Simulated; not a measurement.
# Dielectric response of Li2Se (110) films, part 3 of 4

Aim: the electronic and static ε of antifluorite Li2Se (110) from films of several thicknesses in a field.

Plane-wave DFT, PBEsol, built-in PAW.

So far. Step 8 (Response with the atoms relaxed, 12 atoms, units 4): The induced dipole is that of a conductor 8.27 Å thick. Step 9 (Relaxing the slab, 18 atoms, units 6): The gap is 3.12 eV, with the valence edge 5.29 eV and the conduction edge 2.17 eV under the upper vacuum level.

### Step 10. Atoms held, 18 atoms, units 6, field 0.05 V/Å

input.yaml reads:

```yaml
crystal:
  lattice:
    - [4.24264069, 0.0, 0.0]
    - [0.0, 6.0, 0.0]
    - [0.0, 0.0, 28.6066017178]
  atoms:
    - { symbol: Se, position: [0.5, 0.5, 0.3182113442] }
    - { symbol: Li, position: [0.0, 0.7220106746, 0.3220995108] }
    - { symbol: Li, position: [0.0, 0.2779893254, 0.3220995108] }
    - { symbol: Se, position: [0.0, 0.0, 0.3888324708] }
    - { symbol: Li, position: [0.5, 0.2523563585, 0.3902353096] }
    - { symbol: Li, position: [0.5, 0.7476436415, 0.3902353096] }
    - { symbol: Se, position: [0.5, 0.5, 0.4642350464] }
    - { symbol: Li, position: [0.0, 0.7486644007, 0.4631259742] }
    - { symbol: Li, position: [0.0, 0.2513355993, 0.4631259742] }
    - { symbol: Se, position: [0.0, 0.0, 0.5357649577] }
    - { symbol: Li, position: [0.5, 0.2486643894, 0.5368740281] }
    - { symbol: Li, position: [0.5, 0.7513356106, 0.5368740281] }
    - { symbol: Se, position: [0.5, 0.5, 0.6111675301] }
    - { symbol: Li, position: [0.0, 0.7523563529, 0.6097646876] }
    - { symbol: Li, position: [0.0, 0.2476436471, 0.6097646876] }
    - { symbol: Se, position: [0.0, 0.0, 0.6817886544] }
    - { symbol: Li, position: [0.5, 0.2220106638, 0.6779004879] }
    - { symbol: Li, position: [0.5, 0.7779893362, 0.6779004879] }
kpoints:
  mp_grid: { grid: [6, 6, 1] }
hamiltonian:
  xc: pbesol
scf:
  occupations: { method: fixed }
  convergence: { dr2_threshold: 1.0e-10 }
efield:
  axis: 3
  dipole_correction: true
  ramp_position: 0.97
  ramp_width: 0.06
  amplitude: 0.05
output:
  write_potential: true
  write_density: true
  volumetric_format: npy
```

Launch:

```bash
$ dft run input.yaml --threads 4 --pin off --max-ram 12288MiB --backend cpu --events-out ev --progress --plain --runs-dir out
```

Numbers of over 12 decimals in the logs are rounded to 6 here.

Log:

```text
[...]
Crystal: 18 atoms, lattice volume = 728.205 Å³
Basis set: ecut = 420 eV, 14213 PW (Γ)
Bands: 84, of which v1, the nominal top of the filled ones, is band 66 counted from 1 (65 counted from 0)
Symmetry: 4 space group operations
k-points: 16 of 36
[...]
k-point 0: bands = [... 62 lower, -1.6723, -1.5314, -1.4735, -1.4265, 1.6955, 1.7501, 2.2072, 2.5826, ... 14 higher]
  k-point 1: bands = [... 62 lower, -1.6205, -1.6192, -1.5435, -1.5370, 1.8660, 2.0053, 2.3496, 2.6700, ... 14 higher]
  k-point 2: bands = [... 62 lower, -1.8090, -1.7827, -1.7092, -1.6150, 2.2552, 2.4553, 2.7201, 2.9323, ... 14 higher]
  k-point 15: bands = [... 62 lower, -1.9684, -1.8999, -1.6830, -1.5826, 3.2437, 3.3718, 3.4876, 3.5709, ... 14 higher]
[key lines of the parts left out:]
SCF converged after 12 iterations
Free energy (F): -35002.309796 eV
Fermi energy:    -1.426547 eV
Dipole field:    D = 0.018252 V/Å  (p = 0.073453 e·Å, saw-weighted, corrected)
```

It took 43 s on 4 threads of Arm Neoverse V1, shared host; peak memory 2 GiB.

The dipole is 0.0735 e·Å, and the gap on the mesh 3.092 eV.

### Step 11. Atoms held, 18 atoms, units 6, field -0.05 V/Å

input.yaml: that of step 10 with these lines changed.

```diff
@@ -36,3 +36,3 @@
   ramp_width: 0.06
-  amplitude: 0.05
+  amplitude: -0.05
 output:
```

Log:

```text
[...]
Crystal: 18 atoms, lattice volume = 728.205 Å³
Basis set: ecut = 420 eV, 14213 PW (Γ)
Bands: 84, of which v1, the nominal top of the filled ones, is band 66 counted from 1 (65 counted from 0)
Symmetry: 4 space group operations
k-points: 16 of 36
[...]
k-point 0: bands = [... 62 lower, -1.6723, -1.5314, -1.4735, -1.4265, 1.6956, 1.7501, 2.2072, 2.5827, ... 14 higher]
  k-point 1: bands = [... 62 lower, -1.6205, -1.6192, -1.5435, -1.5370, 1.8660, 2.0053, 2.3496, 2.6700, ... 14 higher]
  k-point 2: bands = [... 62 lower, -1.8090, -1.7827, -1.7092, -1.6150, 2.2553, 2.4553, 2.7201, 2.9324, ... 14 higher]
  k-point 15: bands = [... 62 lower, -1.9684, -1.8999, -1.6830, -1.5826, 3.2437, 3.3718, 3.4875, 3.5709, ... 14 higher]
[key lines of the parts left out:]
SCF converged after 12 iterations
Free energy (F): -35002.309796 eV
Fermi energy:    -1.426536 eV
Dipole field:    D = -0.018250 V/Å  (p = -0.073443 e·Å, saw-weighted, corrected)
```

Wall time 42 s (4 threads); peak memory 2 GiB; 2.7 min of CPU time.

The dipole is -0.0734 e·Å, and the gap on the mesh 3.092 eV.

### Step 12. Response with the atoms held, 18 atoms, units 6

This step: plane-wave DFT, PBEsol, built-in PAW; response to a field along the normal, atoms held.

Local field over the applied field, running mean. From the potentials at -0.05 and 0.05 V/Å; running mean over 2.121 Å, taken twice. The local field over applied field by z:

| z (Å) | local field over applied field |
| --- | --- |
| 6 | 0.947 |
| 8 | 0.529 |
| 10 | 0.188 |
| 12 | 0.235 |
| 14 | 0.217 |
| 16 | 0.234 |
| 18 | 0.196 |
| 20 | 0.365 |
| 22 | 0.872 |
| 24 | 0.996 |

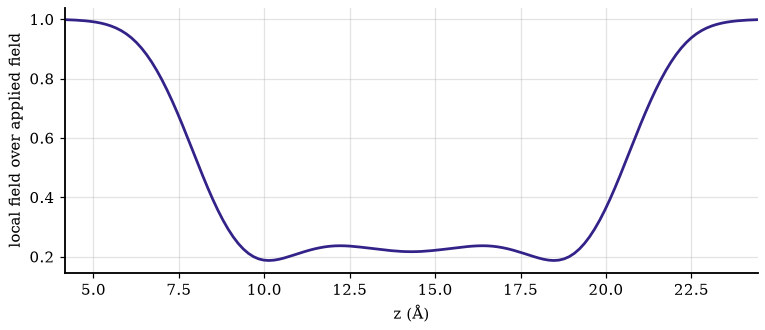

Local field over applied field, plotted against z.

The induced dipole is that of a conductor 10.44 Å thick.

### Step 13. Relaxation, 27 atoms, units 9

This step: plane-wave DFT, PBEsol, built-in PAW.

System of this step: Li2Se (110), 9 units. The cell holds 27 atoms: 9 Se and 18 Li. Its edges and angles: a = 4.243 Å, b = 6.000 Å, c = 34.971 Å, α = 90.0°, β = 90.0°, γ = 90.0°. It derives from Li2Se (antifluorite Li2Se). Vacuum lies along c.

The next thickness, treated alike, so that differences show the interior and the faces cancel.

input.yaml reads:

```yaml
crystal:
  lattice:
    - [4.24264069, 0.0, 0.0]
    - [0.0, 6.0, 0.0]
    - [0.0, 0.0, 34.9705627485]
  atoms:
    - { symbol: Se, position: [0.5, 0.5, 0.2573593129] }
    - { symbol: Li, position: [0.0, 0.75, 0.2573593129] }
    - { symbol: Li, position: [0.0, 0.25, 0.2573593129] }
    - { symbol: Se, position: [0.0, 0.0, 0.3180194847] }
    - { symbol: Li, position: [0.5, 0.25, 0.3180194847] }
    - { symbol: Li, position: [0.5, 0.75, 0.3180194847] }
    - { symbol: Se, position: [0.5, 0.5, 0.3786796564] }
    - { symbol: Li, position: [0.0, 0.75, 0.3786796564] }
    - { symbol: Li, position: [0.0, 0.25, 0.3786796564] }
    - { symbol: Se, position: [0.0, 0.0, 0.4393398282] }
    - { symbol: Li, position: [0.5, 0.25, 0.4393398282] }
    - { symbol: Li, position: [0.5, 0.75, 0.4393398282] }
    - { symbol: Se, position: [0.5, 0.5, 0.5] }
    - { symbol: Li, position: [0.0, 0.75, 0.5] }
    - { symbol: Li, position: [0.0, 0.25, 0.5] }
    - { symbol: Se, position: [0.0, 0.0, 0.5606601718] }
    - { symbol: Li, position: [0.5, 0.25, 0.5606601718] }
    - { symbol: Li, position: [0.5, 0.75, 0.5606601718] }
    - { symbol: Se, position: [0.5, 0.5, 0.6213203436] }
    - { symbol: Li, position: [0.0, 0.75, 0.6213203436] }
    - { symbol: Li, position: [0.0, 0.25, 0.6213203436] }
    - { symbol: Se, position: [0.0, 0.0, 0.6819805153] }
    - { symbol: Li, position: [0.5, 0.25, 0.6819805153] }
    - { symbol: Li, position: [0.5, 0.75, 0.6819805153] }
    - { symbol: Se, position: [0.5, 0.5, 0.7426406871] }
    - { symbol: Li, position: [0.0, 0.75, 0.7426406871] }
    - { symbol: Li, position: [0.0, 0.25, 0.7426406871] }
kpoints:
  mp_grid: { grid: [6, 6, 1] }
hamiltonian:
  xc: pbesol
scf:
  occupations: { method: fixed }
  convergence: { dr2_threshold: 1.0e-09 }
efield:
  axis: 3
  dipole_correction: true
  ramp_position: 0.97
  ramp_width: 0.06
relax:
  f_tol: 0.003
  max_steps: 100
output:
  eigenvalues: true
  dos: { projected: true, e_range: [-7, 7] }
  write_potential: true
  write_density: true
  volumetric_format: npy
checkpoint:
  write: rel9.run
  compress: false
  write_wavefunctions: false
```

Log:

```text
[...]
Crystal: 27 atoms, lattice volume = 890.205 Å³
Basis set: ecut = 420 eV, 17351 PW (Γ), exchange–correlation on 60×90×480 points (8 copies of the dense FFT grid, shifted against one another)
Bands: 126, of which v1, the nominal top of the filled ones, is band 99 counted from 1 (98 counted from 0)
Symmetry: 4 space group operations
k-points: 16 of 36
[...]
- { symbol: Se, position: [0.5, 0.5, 0.619262] }
[...]
- { symbol: Se, position: [0, -3.580544211603363e-19, 0.680631] }
    - { symbol: Li, position: [0.5, 0.252461, 0.679630] }
    - { symbol: Li, position: [0.5, 0.747539, 0.679630] }
    - { symbol: Se, position: [0.5, 0.5, 0.738564] }
    - { symbol: Li, position: [0, 0.721985, 0.735298] }
    - { symbol: Li, position: [0, 0.278015, 0.735298] }
[key lines of the parts left out:]
SCF converged after 10 iterations
Free energy (F): -52504.224944 eV
Fermi energy:    -0.571547 eV
Dipole field:    D = 0.000000 V/Å  (p = 0.000000 e·Å, saw-weighted, corrected)
Work function:   Φ+ = 5.2862 eV   Φ− = 5.2863 eV
```

The job ended after 8.2 min (4 threads; peak memory 3 GiB; 32 min of CPU time).

Relaxation path:

| step | energy less that of the first step (eV) | largest force component (eV/Å) |
| --- | --- | --- |
| 1 | 0.0000 | 0.6132 |
| 2 | -0.2842 | 0.1133 |
| 3 | -0.3179 | 0.0415 |
| 4 | -0.3235 | 0.0261 |
| 5 | -0.3243 | 0.0054 |
| 6 | -0.3243 | 0.0008 |

The run keeps the 4 symmetry operations that it works with, so distortions that break them were not tested.

The atoms that moved most (Å):

| atom | dx | dy | dz | length |
| --- | --- | --- | --- | --- |
| Li3 | 0.000 | 0.168 | 0.257 | 0.307 |
| Li2 | 0.000 | -0.168 | 0.257 | 0.307 |
| Li27 | 0.000 | 0.168 | -0.257 | 0.307 |
| Li26 | 0.000 | -0.168 | -0.257 | 0.307 |
| Se1 | 0.000 | 0.000 | 0.143 | 0.143 |
| Se25 | 0.000 | 0.000 | -0.143 | 0.143 |
| Li5 | 0.000 | 0.015 | 0.082 | 0.084 |
| Li6 | 0.000 | -0.015 | 0.082 | 0.084 |

The relaxed structure:

```cif
data_structure
_symmetry_space_group_name_H-M 'P 1'
_symmetry_Int_Tables_number 1
_cell_length_a 4.2426
_cell_length_b 6.0000
_cell_length_c 34.9706
_cell_angle_alpha 90.000
_cell_angle_beta 90.000
_cell_angle_gamma 90.000
_cell_volume 890.21
loop_
_atom_site_label
_atom_site_type_symbol
_atom_site_fract_x
_atom_site_fract_y
_atom_site_fract_z
_atom_site_occupancy
Se1 Se 0.50000 0.50000 0.26144 1
Li2 Li 0.00000 0.72199 0.26470 1
Li3 Li 0.00000 0.27801 0.26470 1
Se4 Se 0.00000 0.00000 0.31937 1
Li5 Li 0.50000 0.25246 0.32037 1
Li6 Li 0.50000 0.74754 0.32037 1
Se7 Se 0.50000 0.50000 0.38074 1
Li8 Li 0.00000 0.74857 0.38016 1
Li9 Li 0.00000 0.25143 0.38016 1
Se10 Se 0.00000 0.00000 0.43999 1
Li11 Li 0.50000 0.24919 0.44022 1
Li12 Li 0.50000 0.75081 0.44022 1
Se13 Se 0.50000 0.50000 0.50000 1
Li14 Li 0.00000 0.74895 0.50000 1
Li15 Li 0.00000 0.25105 0.50000 1
Se16 Se 0.00000 0.00000 0.56001 1
Li17 Li 0.50000 0.24919 0.55978 1
Li18 Li 0.50000 0.75081 0.55978 1
Se19 Se 0.50000 0.50000 0.61926 1
Li20 Li 0.00000 0.74857 0.61984 1
Li21 Li 0.00000 0.25143 0.61984 1
Se22 Se 0.00000 0.00000 0.68063 1
Li23 Li 0.50000 0.25246 0.67963 1
Li24 Li 0.50000 0.74754 0.67963 1
Se25 Se 0.50000 0.50000 0.73856 1
Li26 Li 0.00000 0.72199 0.73530 1
Li27 Li 0.00000 0.27801 0.73530 1
```

Running mean over 2.121 Å of the planar mean; the ramp of the sawtooth is left out. Table of electron's electrostatic potential energy less the highest filled level by z:

| z (Å) | electron's electrostatic potential energy less the highest filled level (eV) |
| --- | --- |
| 5.0 | 5.28 |
| 7.5 | 4.36 |
| 10.0 | -0.461 |
| 12.5 | -0.119 |
| 15.0 | -0.131 |
| 17.5 | -0.112 |
| 20.0 | -0.135 |
| 22.5 | -0.119 |
| 25.0 | -0.452 |
| 27.5 | 4.42 |
| 30.0 | 5.29 |

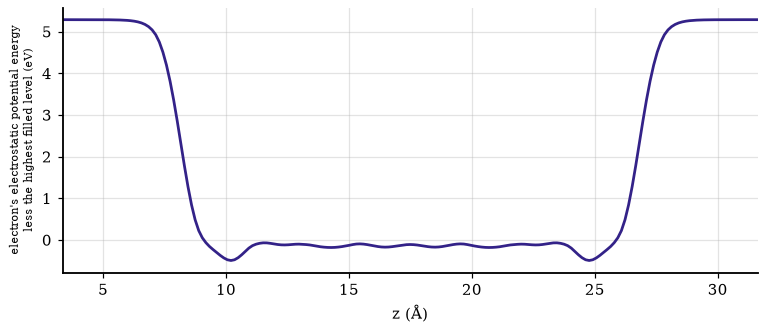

Electron's electrostatic potential energy less the highest filled level against z.

The relaxation took 6 steps and lowered the energy by 0.32 eV; the largest force on the free atoms ends at 7.7e-4 eV/Å.

The gap is 2.97 eV, with the valence edge 5.29 eV and the conduction edge 2.32 eV under the upper vacuum level.

### Step 14. Single point, 27 atoms, units 9, field 0.05 V/Å

input.yaml reads:

```yaml
crystal:
  lattice:
    - [4.24264069, 0.0, 0.0]
    - [0.0, 6.0, 0.0]
    - [0.0, 0.0, 34.9705627485]
  atoms:
    - { symbol: Se, position: [0.5, 0.5, 0.2614361376] }
    - { symbol: Li, position: [0.0, 0.7219850753, 0.2647021437] }
    - { symbol: Li, position: [0.0, 0.2780149247, 0.2647021437] }
    - { symbol: Se, position: [0.0, 0.0, 0.3193687374] }
    - { symbol: Li, position: [0.5, 0.2524614662, 0.3203702462] }
    - { symbol: Li, position: [0.5, 0.7475385338, 0.3203702462] }
    - { symbol: Se, position: [0.5, 0.5, 0.3807380486] }
    - { symbol: Li, position: [0.0, 0.7485716433, 0.3801638321] }
    - { symbol: Li, position: [0.0, 0.2514283567, 0.3801638321] }
    - { symbol: Se, position: [0.0, 0.0, 0.439987576] }
    - { symbol: Li, position: [0.5, 0.2491885491, 0.4402226698] }
    - { symbol: Li, position: [0.5, 0.7508114509, 0.4402226698] }
    - { symbol: Se, position: [0.5, 0.5, 0.4999999998] }
    - { symbol: Li, position: [0.0, 0.7489480782, 0.5] }
    - { symbol: Li, position: [0.0, 0.2510519218, 0.5] }
    - { symbol: Se, position: [0.0, 0.0, 0.5600124237] }
    - { symbol: Li, position: [0.5, 0.2491885494, 0.5597773302] }
    - { symbol: Li, position: [0.5, 0.7508114506, 0.5597773302] }
    - { symbol: Se, position: [0.5, 0.5, 0.6192619512] }
    - { symbol: Li, position: [0.0, 0.7485716431, 0.6198361678] }
    - { symbol: Li, position: [0.0, 0.2514283569, 0.6198361678] }
    - { symbol: Se, position: [0.0, 0.0, 0.6806312626] }
    - { symbol: Li, position: [0.5, 0.2524614677, 0.679629754] }
    - { symbol: Li, position: [0.5, 0.7475385323, 0.679629754] }
    - { symbol: Se, position: [0.5, 0.5, 0.7385638627] }
    - { symbol: Li, position: [0.0, 0.7219850749, 0.7352978564] }
    - { symbol: Li, position: [0.0, 0.2780149251, 0.7352978564] }
kpoints:
  mp_grid: { grid: [6, 6, 1] }
hamiltonian:
  xc: pbesol
scf:
  occupations: { method: fixed }
  convergence: { dr2_threshold: 1.0e-10 }
efield:
  axis: 3
  dipole_correction: true
  ramp_position: 0.97
  ramp_width: 0.06
  amplitude: 0.05
output:
  write_potential: true
  write_density: true
  volumetric_format: npy
```

Log:

```text
[...]
Crystal: 27 atoms, lattice volume = 890.205 Å³
Basis set: ecut = 420 eV, 17351 PW (Γ)
Bands: 126, of which v1, the nominal top of the filled ones, is band 99 counted from 1 (98 counted from 0)
Symmetry: 4 space group operations
k-points: 16 of 36
[...]
k-point 0: bands = [... 95 lower, -0.6848, -0.6204, -0.5774, -0.5321, 2.4166, 2.6614, 2.7676, 3.1013, ... 23 higher]
  k-point 1: bands = [... 95 lower, -0.7323, -0.7318, -0.6478, -0.6176, 2.6099, 2.8691, 3.0006, 3.2602, ... 23 higher]
  k-point 2: bands = [... 95 lower, -0.8858, -0.8781, -0.8342, -0.7359, 3.0525, 3.2704, 3.4421, 3.6594, ... 23 higher]
  k-point 15: bands = [... 95 lower, -1.1381, -0.9951, -0.8502, -0.6656, 4.0476, 4.2586, 4.3041, 4.4518, ... 23 higher]
[key lines of the parts left out:]
SCF converged after 13 iterations
Free energy (F): -52504.227726 eV
Fermi energy:    -0.532111 eV
Dipole field:    D = 0.021865 V/Å  (p = 0.107567 e·Å, saw-weighted, corrected)
```

It took 99 s on 4 threads; peak memory 3.3 GiB; 6.5 min of CPU time.

The dipole is 0.108 e·Å, and the gap on the mesh 2.921 eV.

### Step 15. Atoms held, 27 atoms, units 9, field -0.05 V/Å

input.yaml: that of step 14 with these lines changed.

```diff
@@ -45,3 +45,3 @@
   ramp_width: 0.06
-  amplitude: 0.05
+  amplitude: -0.05
 output:
```

Log:

```text
[...]
Crystal: 27 atoms, lattice volume = 890.205 Å³
Basis set: ecut = 420 eV, 17351 PW (Γ)
Bands: 126, of which v1, the nominal top of the filled ones, is band 99 counted from 1 (98 counted from 0)
Symmetry: 4 space group operations
k-points: 16 of 36
[...]
k-point 0: bands = [... 95 lower, -0.6848, -0.6204, -0.5774, -0.5321, 2.4166, 2.6614, 2.7676, 3.1013, ... 23 higher]
  k-point 1: bands = [... 95 lower, -0.7323, -0.7318, -0.6478, -0.6176, 2.6099, 2.8691, 3.0006, 3.2602, ... 23 higher]
  k-point 2: bands = [... 95 lower, -0.8858, -0.8781, -0.8342, -0.7359, 3.0525, 3.2704, 3.4421, 3.6594, ... 23 higher]
  k-point 15: bands = [... 95 lower, -1.1381, -0.9951, -0.8502, -0.6656, 4.0476, 4.2586, 4.3041, 4.4518, ... 23 higher]
[key lines of the parts left out:]
SCF converged after 13 iterations
Free energy (F): -52504.227726 eV
Fermi energy:    -0.532111 eV
Dipole field:    D = -0.021865 V/Å  (p = -0.107568 e·Å, saw-weighted, corrected)
```

It took 95 s on 4 threads; peak memory 3.3 GiB.

The dipole is -0.108 e·Å, and the gap on the mesh 2.921 eV.

### Step 16. Response with the atoms held, 27 atoms, units 9

This step: plane-wave DFT, PBEsol, built-in PAW; response to a field along the normal, atoms held.

Local field over the applied field, running mean. From the potentials at -0.05 and 0.05 V/Å; running mean over 2.121 Å, taken twice. The local field over applied field by z:

| z (Å) | local field over applied field |
| --- | --- |
| 6 | 0.950 |
| 8 | 0.541 |
| 10 | 0.190 |
| 12 | 0.234 |
| 14 | 0.223 |
| 16 | 0.227 |
| 18 | 0.228 |
| 20 | 0.224 |
| 22 | 0.231 |
| 24 | 0.208 |
| 26 | 0.295 |
| 28 | 0.811 |
| 30 | 0.992 |

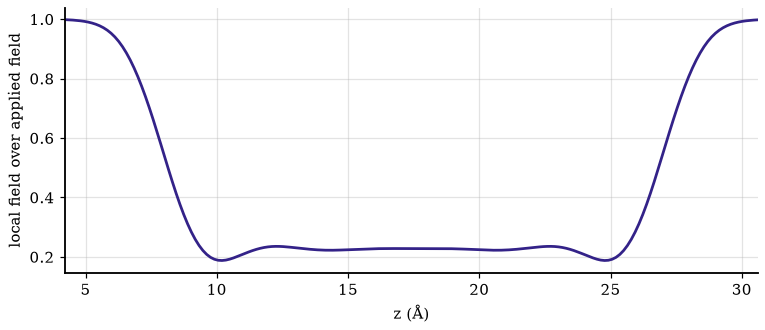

Local field over applied field, plotted against z.

The induced dipole is that of a conductor 15.29 Å thick.

### Step 17. Relaxing in the field, 27 atoms, units 9, field 0.05 V/Å

This step: plane-wave DFT, PBEsol, built-in PAW.

The same pair of relaxations in the field for this thickness.

input.yaml: that of step 15 with these lines changed.

```diff
@@ -45,3 +45,6 @@
   ramp_width: 0.06
-  amplitude: -0.05
+  amplitude: 0.05
+relax:
+  f_tol: 0.0006
+  max_steps: 70
 output:
```

Log:

```text
[...]
Crystal: 27 atoms, lattice volume = 890.205 Å³
Basis set: ecut = 420 eV, 17351 PW (Γ), exchange–correlation on 60×90×480 points (8 copies of the dense FFT grid, shifted against one another)
Bands: 126, of which v1, the nominal top of the filled ones, is band 99 counted from 1 (98 counted from 0)
Symmetry: 4 space group operations
k-points: 16 of 36
[...]
- { symbol: Se, position: [0, 0, 0.559952] }
[...]
- { symbol: Se, position: [0.5, 0.5, 0.619191] }
[...]
- { symbol: Se, position: [0, 0, 0.680593] }
    - { symbol: Li, position: [0.5, 0.252440, 0.679644] }
    - { symbol: Li, position: [0.5, 0.747560, 0.679644] }
    - { symbol: Se, position: [0.5, 0.5, 0.738457] }
    - { symbol: Li, position: [0, 0.722031, 0.735392] }
    - { symbol: Li, position: [0, 0.277969, 0.735392] }
[key lines of the parts left out:]
SCF converged after 5 iterations
Free energy (F): -52504.228015 eV
Fermi energy:    -0.555393 eV
Dipole field:    D = 0.024946 V/Å  (p = 0.122722 e·Å, saw-weighted, corrected)
```

Run time: 3.3 min. Hardware: 4 threads; peak memory 2.8 GiB; 13 min of CPU time.

No atom moved by 0.005 Å in the relaxation.

The relaxation took 4 steps and lowered the energy by 3.8e-4 eV; the largest force on the free atoms ends at 2.8e-4 eV/Å.

The dipole is 0.123 e·Å, and the gap on the mesh 2.949 eV.

### Step 18. Relaxing in the field, 27 atoms, units 9, field -0.05 V/Å

The opposite sign, again from the field-free geometry; the difference of the two cancels what relaxes without a field.

input.yaml: that of step 17 with these lines changed.

```diff
@@ -45,3 +45,3 @@
   ramp_width: 0.06
-  amplitude: 0.05
+  amplitude: -0.05
 relax:
```

Log:

```text
[...]
Crystal: 27 atoms, lattice volume = 890.205 Å³
Basis set: ecut = 420 eV, 17351 PW (Γ), exchange–correlation on 60×90×480 points (8 copies of the dense FFT grid, shifted against one another)
Bands: 126, of which v1, the nominal top of the filled ones, is band 99 counted from 1 (98 counted from 0)
Symmetry: 4 space group operations
k-points: 16 of 36
[...]
- { symbol: Se, position: [0, 0, 0.560078] }
[...]
- { symbol: Se, position: [0.5, 0.5, 0.619346] }
[...]
- { symbol: Se, position: [0, 0, 0.680680] }
    - { symbol: Li, position: [0.5, 0.252505, 0.679634] }
    - { symbol: Li, position: [0.5, 0.747495, 0.679634] }
    - { symbol: Se, position: [0.5, 0.5, 0.738703] }
    - { symbol: Li, position: [0, 0.721930, 0.735222] }
    - { symbol: Li, position: [0, 0.278070, 0.735222] }
[key lines of the parts left out:]
SCF converged after 5 iterations
Free energy (F): -52504.228015 eV
Fermi energy:    -0.555393 eV
Dipole field:    D = -0.024946 V/Å  (p = -0.122722 e·Å, saw-weighted, corrected)
```

The job ended after 3.3 min (4 threads; peak memory 2.8 GiB; 13 min of CPU time).

No atom moved by 0.005 Å in the relaxation.

The relaxation took 4 steps and lowered the energy by 3.8e-4 eV; the largest force on the free atoms ends at 2.8e-4 eV/Å.

The dipole is -0.123 e·Å, and the gap on the mesh 2.949 eV.

(Part 3 of 4 ends here.)

[Logs are printed without paths, hosts, clocks, repeated set-up lines and the standing remarks that a program may print on its own settings, such as how far it seeks lower states.]

[Hosts, paths, dates, database ids (printed as entryN), source tags and the programs' standing remarks are cut or masked in the printed files.]

[Maps of the electrostatic potential energy from the program leave out the sawtooth potential of an applied field or a dipole correction, so their vacuum need not be flat; planar profiles and work functions include it.]
